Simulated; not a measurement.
# ZrSeS: electron bands

A single layer of ZrSeS with a hexagonal cell, 3.0 Å from its lowest to its highest nuclei, with a = 3.748 Å in the plane. These bands were calculated with the PBE functional (a plane-wave cutoff of 420 eV and 6 × 6 × 1 k-points). Dots are the computed points. Zero is the top of the valence band.

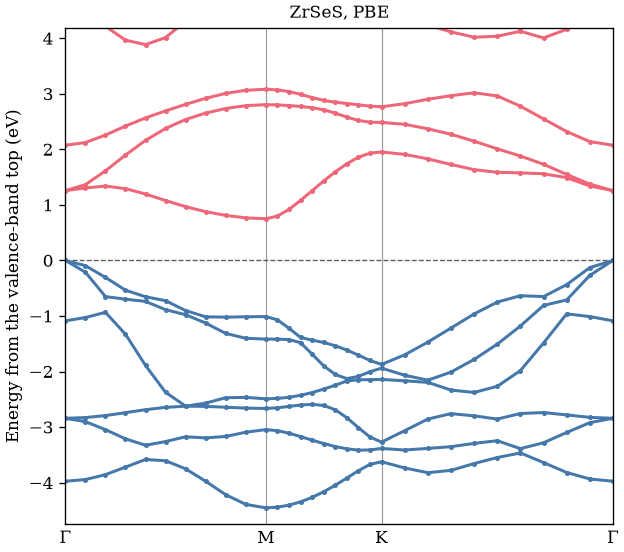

**Where on the path does the valence band peak?** At Γ.

**Where does the lowest empty state lie?** At M.

**Is the gap on this path direct, and how large is it?** Indirect, 0.75 eV; the smallest vertical gap is 1.26 eV.

PBE as a rule gives too small a gap, so the measured one is probably larger. The run leaves out spin–orbit coupling, which splits some of these bands by up to a few tenths of an eV.

Run time: 5.2 s on 4 threads of Arm Neoverse V1, shared host (SCF and bands, PBE, ZrSeS, 3 atoms, k-mesh 6×6×1, cutoff 420 eV).
